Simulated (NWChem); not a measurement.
**Single-point calculation, with input and output: AlHOF**

- system: AlHOF, multiplicity 2, SMILES [O][AlH][F]
- method: HF/aug-cc-pVDZ, UHF (NWChem 7.3.0)

The run did not end well. The geometry comes from this level: PBE0-D4/def2-TZVP.

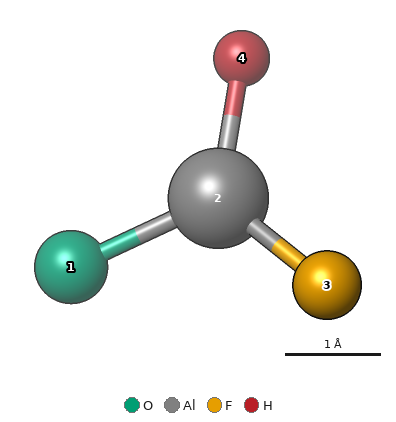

*The structure (ball-and-stick view, seen at a tilt; atoms are numbered from 1 in the order of the input). Sticks mark near contacts.*

Bond lengths as drawn: Al–F 1.64 Å, Al–H 1.56 Å and Al–O 1.73 Å.

Input file:
```
start alfho
title "AlFHO hf"
memory 2200 mb

geometry units angstrom noautosym nocenter noautoz
  O       -0.128300      -1.061600       1.299400
  Al       0.038200       0.026100      -0.037000
  F       -1.126500      -0.010300      -1.192200
  H        1.272100       0.985600      -0.090400
end

basis spherical bse
  * library aug-cc-pVDZ
end

scf
  doublet
  uhf
  thresh 1e-08
  maxiter 80
  tol2e 1e-05
  noprint "final vectors analysis"
end

task scf energy
```

Run on 1 thread of Intel Xeon (Emerald Rapids), 16 GiB of memory available, shared host.

Launch command:
```bash
nwchem alfho.nw > alfho.out
```

Output:
```
Northwest Computational Chemistry Package (NWChem) 7.3.0
             --------------------------------------------------------

           Job information
           ---------------

    nwchem branch   = 7.3.0
    use scalapack   = T
    input           = alfho.nw
    prefix          = alfho.
    data base       = ./alfho.db
    status          = startup
    nproc           =        1

           Memory information
           ------------------

    heap     =     72089594 doubles =      550.0 Mbytes
    stack    =     72089599 doubles =      550.0 Mbytes
    global   =    144179200 doubles =     1100.0 Mbytes (distinct from heap & stack)
    total    =    288358393 doubles =     2200.0 Mbytes
    verify   = yes
    hardfail = no

           Directory information
           ---------------------

  0 permanent = .
  0 scratch   = .

                                NWChem Input Module
                                -------------------

                                     AlFHO hf
                                     --------

 Scaling coordinates for geometry "geometry" by  1.889725989
 (inverse scale =  0.529177249)

                             Geometry "geometry" -> ""
                             -------------------------

 Output coordinates in angstroms (scale by  1.889725989 to convert to a.u.)

  No.       Tag          Charge          X              Y              Z
 ---- ---------------- ---------- -------------- -------------- --------------
    1 O                    8.0000    -0.12830000    -1.06160000     1.29940000
    2 Al                  13.0000     0.03820000     0.02610000    -0.03700000
    3 F                    9.0000    -1.12650000    -0.01030000    -1.19220000
    4 H                    1.0000     1.27210000     0.98560000    -0.09040000

      Atomic Mass
      -----------

      O                 15.994910
      Al                26.981540
      F                 18.998400
      H                  1.007825

 Effective nuclear repulsion energy (a.u.)      90.3172839140

            Nuclear Dipole moment (a.u.)
            ----------------------------
        X                 Y               Z
 ---------------- ---------------- ----------------
   -17.7562433339   -13.7205445127    -1.7120917457

            XYZ format geometry
            -------------------
     4
 geometry
 O                    -0.12830000    -1.06160000     1.29940000
 Al                    0.03820000     0.02610000    -0.03700000
 F                    -1.12650000    -0.01030000    -1.19220000
 H                     1.27210000     0.98560000    -0.09040000

 ==============================================================================
                                internuclear distances
 ------------------------------------------------------------------------------
       center one      |      center two      | atomic units |  angstroms
 ------------------------------------------------------------------------------
    2 Al               |   1 O                |     3.27134  |     1.73112
    3 F                |   2 Al               |     3.10073  |     1.64083
    4 H                |   2 Al               |     2.95547  |     1.56397
 ------------------------------------------------------------------------------
                         number of included internuclear distances:          3
 ==============================================================================

 ==============================================================================
                                 internuclear angles
 ------------------------------------------------------------------------------
        center 1       |       center 2       |       center 3       |  degrees
 ------------------------------------------------------------------------------
    1 O                |   2 Al               |   3 F                |   117.47
    1 O                |   2 Al               |   4 H                |   119.19
    3 F                |   2 Al               |   4 H                |   123.34
 ------------------------------------------------------------------------------
                            number of included internuclear angles:          3
 ==============================================================================

 Summary of "ao basis" -> "" (spherical)
 ------------------------------------------------------------------------------
       Tag                 Description            Shells   Functions and Types
 ---------------- ------------------------------  ------  ---------------------
 *                        aug-cc-pVDZ                 on all atoms

                      Basis "ao basis" -> "ao basis" (spherical)
                      -----
  [basis functions not shown]

 Summary of "ao basis" -> "ao basis" (spherical)
 ------------------------------------------------------------------------------
       Tag                 Description            Shells   Functions and Types
 ---------------- ------------------------------  ------  ---------------------
 O                        aug-cc-pVDZ                9       23   4s3p2d
 Al                       aug-cc-pVDZ               11       27   5s4p2d
 F                        aug-cc-pVDZ                9       23   4s3p2d
 H                        aug-cc-pVDZ                5        9   3s2p

                                 NWChem SCF Module
                                 -----------------

                                     AlFHO hf

  ao basis        = "ao basis"
  functions       =    82
  atoms           =     4
  alpha electrons =    16
  beta  electrons =    15
  charge          =   0.00
  wavefunction    = UHF
  input vectors   = atomic
  output vectors  = ./alfho.movecs
  use symmetry    = F
  symmetry adapt  = F

 Summary of "ao basis" -> "ao basis" (spherical)
 ------------------------------------------------------------------------------
       Tag                 Description            Shells   Functions and Types
 ---------------- ------------------------------  ------  ---------------------
 O                        aug-cc-pVDZ                9       23   4s3p2d
 Al                       aug-cc-pVDZ               11       27   5s4p2d
 F                        aug-cc-pVDZ                9       23   4s3p2d
 H                        aug-cc-pVDZ                5        9   3s2p

 Forming initial guess at       0.0s

      Superposition of Atomic Density Guess
      -------------------------------------

 Sum of atomic energies:        -416.52956591

      Non-variational initial energy
      ------------------------------

 Total energy =    -416.468305
 1-e energy   =    -758.663626
 2-e energy   =     251.878037
 HOMO         =      -0.423466
 LUMO         =      -0.013300

 Starting SCF solution at       0.7s

 ----------------------------------------------
         Quadratically convergent UHF

 Convergence threshold     :          1.000E-08
 Maximum no. of iterations :           80
 Integral*density screening:          1.000E-05
 ----------------------------------------------

              iter       energy          gnorm     gmax       time
             ----- ------------------- --------- --------- --------
                 1     -416.5968560750  1.11D+00  3.70D-01      1.6
                 2     -416.8134227771  4.34D-01  1.02D-01      4.2
                 3     -416.8662224202  2.17D-01  7.38D-02      5.1
  ga_iter_lsolve: convergence stagnant ... aborting solve

 Disabled NR: increased maxiter to  90

                 4     -416.8767301125  1.30D-01  3.93D-02      8.9
                 5     -416.8820513957  8.53D-02  3.23D-02     10.6
                 6     -416.8879741628  1.41D-01  3.72D-02     12.3
                 7     -416.8924295751  9.46D-02  1.71D-02     14.1
                 8     -416.8944536546  5.26D-02  1.05D-02     15.8
                 9     -416.8948534322  2.26D-02  3.65D-03     16.7
                10     -416.8949991026  2.02D-02  5.50D-03     18.5
                11     -416.8950244456  9.29D-03  1.53D-03     19.3
                12     -416.8950227239  1.87D-02  6.89D-03     21.1
                13     -416.8950266141  5.54D-03  1.10D-03     21.9
                14     -416.8950314212  1.05D-02  4.04D-03     23.7
                15     -416.8950290016  5.50D-03  1.10D-03     24.5
                16     -416.8950287015  9.54D-03  3.39D-03     25.4
                17     -416.8950302584  5.31D-03  1.38D-03     27.1
                18     -416.8950338225  1.04D-02  3.40D-03     28.9
                19     -416.8950348448  9.49D-03  3.32D-03     30.6
                20     -416.8950333070  4.91D-03  9.65D-04     40.1
                21     -416.8950320803  8.24D-03  2.43D-03     42.7
                22     -416.8950304627  5.55D-03  1.71D-03     44.5
                23     -416.8950328249  3.44D-03  8.03D-04     48.0
                24     -416.8950336986  2.80D-03  7.34D-04     49.7
                25     -416.8950331642  1.55D-03  2.61D-04     54.0
                26     -416.8950330302  2.48D-03  5.67D-04     56.6
                27     -416.8950323422  4.69D-03  1.21D-03     61.0
                28     -416.8950323870  2.69D-03  6.47D-04     63.6
                29     -416.8950338233  1.80D-03  4.93D-04     80.1
                30     -416.8950330760  1.49D-03  4.05D-04     96.6
                31     -416.8950338743  1.44D-03  3.37D-04    113.0
                32     -416.8950334072  1.65D-03  3.32D-04    129.5
                33     -416.8950326130  1.71D-03  4.61D-04    135.6
                34     -416.8950329851  2.49D-03  4.36D-04    148.6
                35     -416.8950326655  5.17D-03  1.73D-03    165.0
                36     -416.8950327872  3.19D-03  1.00D-03    167.6
```

What the run reported:

| quantity | value |
| --- | --- |
| outcome | stopped at the time limit |
| basis functions | 82 |
| wall time | 2.9 min |
| peak memory | 0.096 GiB |

The run was cut off by its time limit, so the output is incomplete.
